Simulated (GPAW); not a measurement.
# Where the electrons go in monolayer ZrSeS

Monolayer ZrSeS (ZrS₂ with one face made of Se), with a = 3.744 Å in the plane. The map shows the electron density less that of free, spherical, neutral atoms set at the same places, in a plane through a Zr atom and its nearest S neighbour. It comes from a density by PBE in GPAW (a 600 eV cutoff and 8 × 8 × 1 k-points). The geometry is the one relaxed with PBE. Red marks more electrons than in the free atoms, blue fewer; grey discs hide the 0.65 Å about each nucleus in or near the plane.

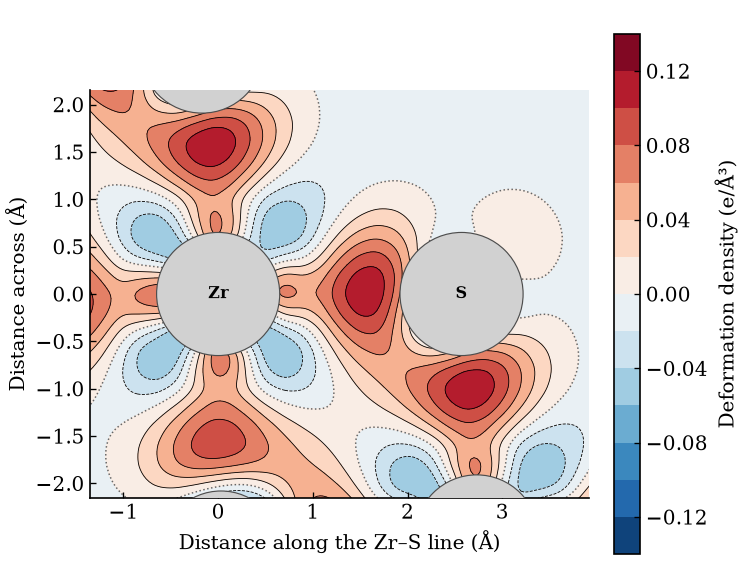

## Questions

1. Does electron density gather or thin out halfway between Zr and S?
2. By how much does the density change from one colour step to the next?
3. What would the map show for atoms that didn't interact?

## Answers

1. It gathers: the map stands at 0.097 e/Å³ there.
2. By 0.02 e/Å³.
3. Zero everywhere, since the free atoms' density is taken off.

Such a ridge between two nuclei is what a covalent bond looks like: electrons are shared there. Summed over the region nearest to each atom, the charges are S −0.21 e, Se −0.16 e and Zr +0.36 e (positive: electrons lost). Charges counted in this way are much smaller than oxidation numbers.

Unless a measurement is named, the values are calculated.

The run (GPAW, SCF and density, PBE, ZrSeS, 3 atoms, k-mesh 8×8×1, cutoff 600 eV) took 17 s on 4 MPI ranks of Arm Neoverse N1, shared host.
